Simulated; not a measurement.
## C₂H₃: single-point calculation

- system: C₂H₃, multiplicity 2
- method: r2SCAN/def2-TZVP, UKS

The geometry was optimised with r2SCAN/def2-SVP.

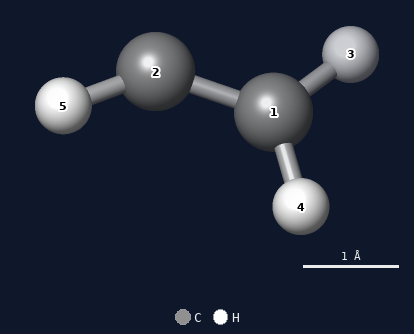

Fig. 1: The structure as given in the input (ball-and-stick view, seen at a tilt; atoms are numbered from 1 in the order of the input). Bond lengths as drawn: C–C 1.31 Å and C–H 1.09 to 1.10 Å.

### Input file
```yaml
crystal:
  periodic: [false, false, false]
  atoms:
    - {symbol: C, position_ang: [-1.067105, 0.843004, -0.371211]}
    - {symbol: C, position_ang: [0.146200, 0.774443, 0.128571]}
    - {symbol: H, position_ang: [-1.617859, -0.051564, -0.691824]}
    - {symbol: H, position_ang: [-1.593748, 1.804791, -0.493646]}
    - {symbol: H, position_ang: [0.905311, 1.456325, 0.514509]}
basis:
  gaussian: {orbitals: def2-TZVP}
magnetization: {spin_polarized: true, initial_magnetization: 1}
hamiltonian: {xc: r2scan}
```

Run as:
```bash
dft run molecule.yaml --threads 1 --pin off --max-ram 3480MiB --events-out events.jsonl --progress --plain --runs-dir runs
```

### Output
```
Functional definition: r2SCAN
  name "r2SCAN"
  parameter k0 = 0.174
  parameter k1 = 0.065
  parameter a1 = 4.9479
  exchange = r2scan_x(k0 = k0, k1 = k1, a1 = a1)
  correlation = r2scan_c
492 factors; their error is unknown
mean field evaluation 1: about -2114.0683 eV, gradient 3.3e1 eV
mean field evaluation 2: about -2111.4219 eV, gradient 3.8e1 eV
mean field evaluation 4: about -2119.1830 eV, gradient 4.4e0 eV
mean field evaluation 8: about -2119.2908 eV, gradient 1.0e-1 eV
mean field evaluation 16: about -2119.2727 eV, gradient 3.8e-4 eV
mean field -2119.27268750 eV, -77.8818347712 hartree, gradient 4.7e-5 eV, S^2 0.767325; 0 other end points of the search recorded, 0 dependent functions left out
reference -2119.27269756 eV, -77.8818351406 hartree; 8, 7 occupied and 72, 73 virtual orbitals, 492 factors
Total energy: -2119.27269756 eV, -77.8818351406 hartree
```

### Results in brief

- outcome: converged
- total energy: −77.881835 hartree
- basis functions: 80
- ⟨S²⟩: 0.767
- SCF solution under orbital rotations: stable
- hardware: 1 thread of Arm Neoverse V1, 24 GiB of memory available, shared host
- wall time: 2.8 s
- peak memory: 0.13 GiB
